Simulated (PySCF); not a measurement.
# C3H5BrGe: one change and its effect

System: C3H5BrGe.
Method of run 1: TDDFT PBE/def2-SVPD, vertical, gas phase, core orbitals frozen in the response (PySCF 2.14.0).

The geometry comes from this level: PBE0-D3(BJ)/def2-SVP. Text and figures count atoms from 1; the logs count them from 0 in places.

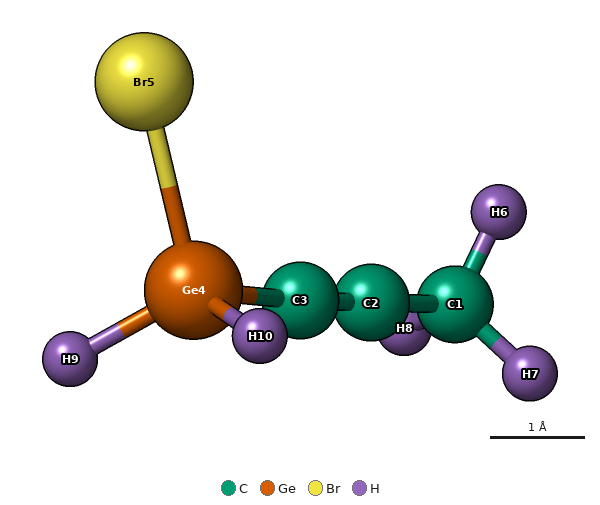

The structure (ball-and-stick view, seen at a tilt; atoms are numbered from 1 in the order of the input). Sticks mark near contacts. Bond lengths as drawn: Br–Ge 2.31 Å, C–C 1.22 to 1.45 Å, C–Ge 1.88 Å, C–H 1.10 Å and Ge–H 1.53 Å.

## Input file, run 1
```
{"job": {"kind": "uv", "xc": "PBE", "basis": "def2-SVPD", "ip": true}, "charge": 0, "multiplicity": 1}
C     -1.515225     0.535188     0.134634
C     -0.101627     0.261444    -0.036629
C      1.085654     0.025973    -0.173574
Ge     2.934510    -0.294474    -0.316865
Br     3.829808    -0.248489     1.816654
H     -1.698396     1.045565     1.093022
H     -1.893215     1.181865    -0.672216
H     -2.100435    -0.397305     0.128540
H      3.216735    -1.688601    -0.887111
H      3.619719     0.816586    -1.120940
```

The first line tells a small driver script what to run in PySCF; the rest is the geometry in Å.

Launched with:
```bash
OMP_NUM_THREADS=1 python <driver script> task.json out
```

Hardware: 1 CPU thread, shared host.

## Output (run 1)
```
coarse grid: 42648 points
cycle   1  E = -4766.8637062431  dE = -1.289e+00  |g| = 7.280e-01  |ddm| = 6.604e+00
cycle   2  E = -4766.7359020768  dE =  1.278e-01  |g| = 1.049e+00  |ddm| = 3.060e+00
cycle   3  E = -4766.9521123764  dE = -2.162e-01  |g| = 1.108e-01  |ddm| = 2.032e+00
cycle   4  E = -4766.9554214066  dE = -3.309e-03  |g| = 3.805e-02  |ddm| = 2.709e-01
cycle   5  E = -4766.9556655321  dE = -2.441e-04  |g| = 2.403e-02  |ddm| = 8.362e-02
cycle   6  E = -4766.9557630397  dE = -9.751e-05  |g| = 1.370e-02  |ddm| = 5.226e-02
cycle   7  E = -4766.9558118394  dE = -4.880e-05  |g| = 1.273e-03  |ddm| = 2.076e-02
cycle   8  E = -4766.9558122706  dE = -4.311e-07  |g| = 2.484e-04  |ddm| = 2.494e-03
final grid: 86600 points
cycle   9  E = -4766.9557930512  dE =  1.754e-08  |g| = 5.371e-04  |ddm| = 1.084e-02
cycle  10  E = -4766.9557925463  dE =  5.050e-07  |g| = 1.456e-03  |ddm| = 3.400e-03
cycle  11  E = -4766.9557931145  dE = -5.683e-07  |g| = 3.242e-04  |ddm| = 2.489e-03
cycle  12  E = -4766.9557931438  dE = -2.925e-08  |g| = 3.207e-05  |ddm| = 4.714e-04
cycle  13  E = -4766.9557931439  dE = -1.673e-10  |g| = 4.493e-06  |ddm| = 5.921e-05
converged SCF energy = -4766.9557931439

Static polarisability (au): isotropic 93.794, principal 69.668 84.381 127.334

Singlet excitations
state   eV       nm        f      main configurations
  1   4.9778    249.1   0.00117   H-1->L 0.95
  2   5.2072    238.1   0.05925   H->L 0.85, H-3->L 0.08
  3   5.2593    235.7   0.00620   H-2->L 0.96
  4   5.4774    226.4   0.02323   H-3->L 0.87
  5   5.9449    208.6   0.00033   H->L+1 0.95
  6   6.0804    203.9   0.00831   H-2->L+1 0.48, H-1->L+1 0.43
  7   6.1507    201.6   0.00357   H->L+2 0.81, H-2->L+1 0.17
  8   6.1905    200.3   0.00103   H-1->L+2 0.81, H-3->L+1 0.15
  9   6.3017    196.7   0.00046   H-3->L+1 0.77, H-1->L+2 0.11, H-2->L+2 0.09
 10   6.3472    195.3   0.00044   H-2->L+2 0.89

Triplet excitations (Tamm-Dancoff, eV): 4.5252 4.7415 4.9379 5.0118
Vertical ionisation energy (delta-SCF) = 9.4607 eV
Vertical electron affinity (delta-SCF) = -0.4131 eV
```

Run 2 used a changed input.

## The two runs side by side

```csv
quantity,run 1,run 2
outcome,converged,converged
total energy (hartree),−4766.955793,−4767.713513
HOMO (eV),−6.72,−8.97
LUMO (eV),−1.80,−0.08
dipole moment (D),2.83,2.89
lowest excitation (eV),4.98,5.64
SCF iterations,13,11
strongest computed line (eV),5.21,7.71
basis functions,179,179
wall time (shared host),1.8 min,1.9 min
```

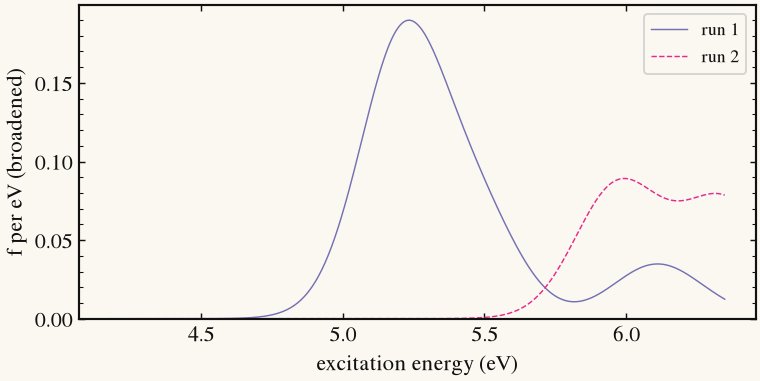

Absorption of the two runs from their computed states, each broadened by a Gaussian of 0.35 eV full width; the range ends where the shorter list of states ends.

Which change of the input explains these differences?

The change (lines with − go, lines with + come):
```diff
-"xc": "PBE"
+"xc": "BHandHLYP"
```

The total energies belong to different methods, so their difference says nothing on which is more stable or more accurate. The HOMO goes from −6.72 to −8.97 eV. The LUMO goes from −1.80 to −0.08 eV. The dipole moment goes from 2.83 to 2.89 D. The lowest excitation goes from 4.98 to 5.64 eV. The strongest computed line goes from 5.21 to 7.71 eV (the strongest in each run, whichever transition that is). The functional changes from PBE to BHandHLYP. Exact exchange removes part of the self-interaction error of semilocal functionals, which pushes filled and empty levels apart. The SCF takes 11 iterations against 13.

## Output (run 2)
```
coarse grid: 42648 points
cycle   1  E = -4767.6652256509  dE = -1.215e+00  |g| = 4.552e-01  |ddm| = 5.502e+00
cycle   2  E = -4767.6829322431  dE = -1.771e-02  |g| = 4.185e-01  |ddm| = 1.841e+00
cycle   3  E = -4767.7132400034  dE = -3.031e-02  |g| = 3.729e-02  |ddm| = 7.929e-01
cycle   4  E = -4767.7133689146  dE = -1.289e-04  |g| = 2.446e-02  |ddm| = 1.120e-01
cycle   5  E = -4767.7134929108  dE = -1.240e-04  |g| = 1.210e-02  |ddm| = 8.053e-02
cycle   6  E = -4767.7135285073  dE = -3.560e-05  |g| = 1.035e-03  |ddm| = 1.840e-02
cycle   7  E = -4767.7135288012  dE = -2.939e-07  |g| = 3.026e-04  |ddm| = 4.713e-03
final grid: 86600 points
cycle   8  E = -4767.7135127768  dE = -3.145e-08  |g| = 2.391e-04  |ddm| = 3.348e-03
cycle   9  E = -4767.7135127827  dE = -5.881e-09  |g| = 2.025e-04  |ddm| = 8.744e-04
cycle  10  E = -4767.7135127925  dE = -9.790e-09  |g| = 2.393e-05  |ddm| = 3.518e-04
cycle  11  E = -4767.7135127926  dE = -1.291e-10  |g| = 1.301e-05  |ddm| = 6.813e-05
converged SCF energy = -4767.7135127926

Static polarisability (au): isotropic 87.414, principal 66.408 79.800 116.034

Singlet excitations
state   eV       nm        f      main configurations
  1   5.6359    220.0   0.00012   H-1->L 0.66
  2   5.9679    207.8   0.03109   H->L 0.56, H-1->L+2 0.24
  3   6.1543    201.5   0.00041   H->L+2 0.72, H-3->L+2 0.09
  4   6.2857    197.2   0.01311   H-2->L 0.84
  5   6.3896    194.0   0.01653   H-3->L 0.80
  6   7.2784    170.3   0.04633   H->L+1 0.55, H->L 0.17, H-3->L 0.09
  7   7.3319    169.1   0.00106   H-1->L+1 0.77
  8   7.7115    160.8   0.36659   H->L+3 0.23, H->L+1 0.21, H-1->L+2 0.18
  9   7.7546    159.9   0.00081   H-2->L+1 0.71, H-1->L+3 0.15
 10   7.8637    157.7   0.00859   H-1->L+3 0.55, H-2->L+3 0.09

Triplet excitations (Tamm-Dancoff, eV): 4.7565 5.2162 5.2824 5.7961
Vertical ionisation energy (delta-SCF) = 9.8869 eV
```

For both runs: Spin–orbit coupling is left out, which matters for the heavy atoms.

Hardware used for the timed runs behind this: one thread of Arm Neoverse V1. The machines were shared with other jobs.
